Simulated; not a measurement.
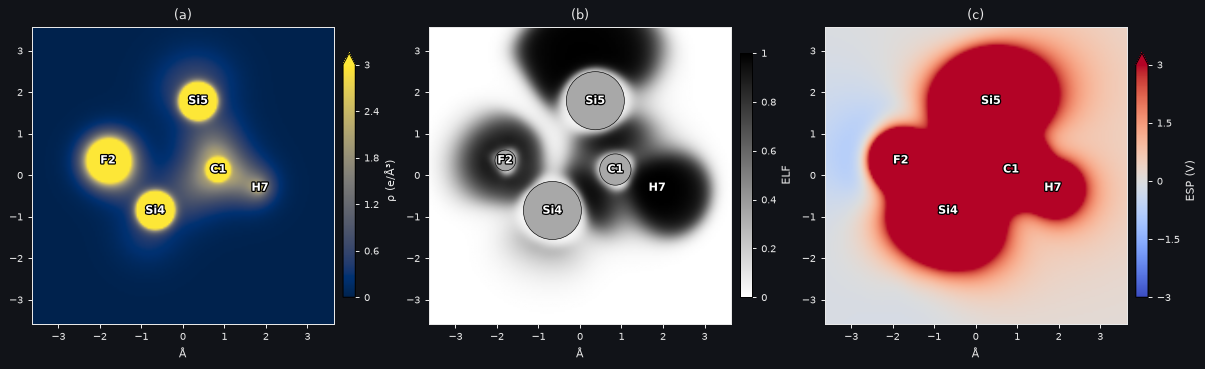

Figure. CH₂F₂Si₂ (SMILES F[SiH](F)C=[Si]). (a) total electron density; (b) electron localisation function; (c) electrostatic potential on the plane of atoms Si4, C1 and H7. Grey discs cover the atomic cores in the ELF map.

Geometry: r2SCAN-D4/def2-SVP.

All numbers below come from isolated molecule in a Gaussian basis; Kohn-Sham density functional theory, functional PBE0.

Input

```
crystal:
  periodic: [false, false, false]
  atoms:
    - symbol: C
      position_ang: [-0.757020, 0.288121, -1.116757]
    - symbol: F
      position_ang: [1.168741, 1.155094, 0.500946]
    - symbol: F
      position_ang: [1.219982, -1.426330, 0.147244]
    - symbol: Si
      position_ang: [0.205558, -0.180810, 0.341682]
    - symbol: Si
      position_ang: [-0.225510, 1.865456, -1.579317]
    - symbol: H
      position_ang: [-0.471956, -0.409747, 1.636996]
    - symbol: H
      position_ang: [-1.525455, -0.355164, -1.563324]
basis:
  gaussian: {orbitals: def2-TZVPD}
output: {forces: true, orbitals: {seedname: orbitals}}
hamiltonian: {xc: {name: PBE0}}
```

Launched as:

```sh
dft run input.yaml --threads 1 --pin off --max-ram 2610MiB --events-out events.jsonl --progress --plain --runs-dir runs
```

**Read the bonding off the picture.**

- The plane passes through C, F, Si and H nuclei.
- C–Si (1.73 Å): ρ is about 1.1 e/Å³ halfway; the ELF peaks at about 0.90 between the atoms; localised, covalent bonding.
- C–H (1.10 Å): the density is about 1.9 e/Å³ at the midpoint; the ELF climbs to about 1 towards the hydrogen, as it does in any bond to H (a covalent bond by its length).
- C–Si (1.81 Å): ρ at the midpoint is about 1 e/Å³; the ELF peaks at about 0.95 between the atoms, as expected for a shared electron pair.
- The ELF also peaks beside F2 and Si5, away from the bonds: lone-pair regions.
- Outside the dense part of the molecule the potential is most negative (−0.8 V) near F2.

The run behind this (7 atoms in its input) needed 6 s of wall time on one thread of AMD EPYC 9R45 (Zen 5). The host was shared, so the time is rough. The program was a development build.
